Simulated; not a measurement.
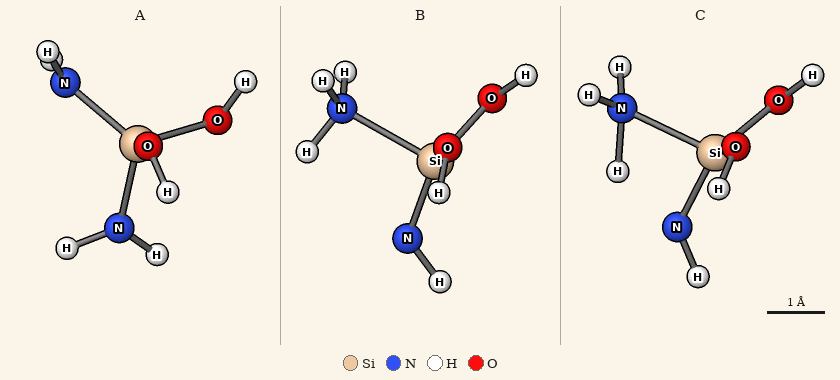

Three geometries of SiN₂H₆O₂: a saddle point and the two minima that it joins, in shuffled order. A ball-and-stick model, seen at a tilt. Sticks join atoms that are closer than about 1.2 times the sum of their covalent radii (a little more with hydrogen).

Stationary points at PBE0-D4/def2-TZVP, single-point energies with CAM-B3LYP-D4, SPW92 (LDA), RPA@PBE, B2PLYP, wB97M-V, PBE0-D4 (def2-TZVPP where no basis is named). The energies are electronic, without zero-point or thermal terms, and both ends are the minima reached downhill from the saddle, with any fragments still in contact.

Identify the saddle point and describe the reaction.

Answer. Frame C is the saddle point. From A over the saddle to B, a bond forms: H–N (3.02 → 1.21 → 1.02 Å). A bond breaks: H–N (1.00 → 1.45 → 2.37 Å). The saddle has one imaginary mode, 1258i cm⁻¹. With CAM-B3LYP-D4 the barrier is 53.0 kcal/mol from A and 8.1 kcal/mol from B, and B lies 44.9 kcal/mol above A.

```
       level  barrier from A (kcal/mol)  barrier from B (kcal/mol)  B less A (kcal/mol)
CAM-B3LYP-D4                       53.0                        8.1                 44.9
 SPW92 (LDA)                       41.4                        1.5                 39.9
     RPA@PBE                       51.4                        9.0                 42.4
      B2PLYP                       51.7                        8.5                 43.2
     wB97M-V                       51.9                        8.3                 43.6
     PBE0-D4                       49.6                        6.5                 43.1
```

Time and hardware: 21 timed runs behind this (inputs of 11 atoms) took 0.7 s to 1.8 min of wall time each (median 4.2 s), on 8 threads of Arm Neoverse V1. Of these: PBE0-D4/def2-TZVPP (3 runs), 1.7 to 3.4 s each; CAM-B3LYP-D4/def2-TZVPP (3 runs), 2 to 5.5 s each; wB97M-V/def2-TZVPP (3 runs), 5.5 to 14 s each; PBE0-D4/def2-TZVP vibrational analysis (3 runs), 83 s to 1.8 min each. Each time covers all that its run computed. The hosts were shared, so the times are rough. The program was a development build.
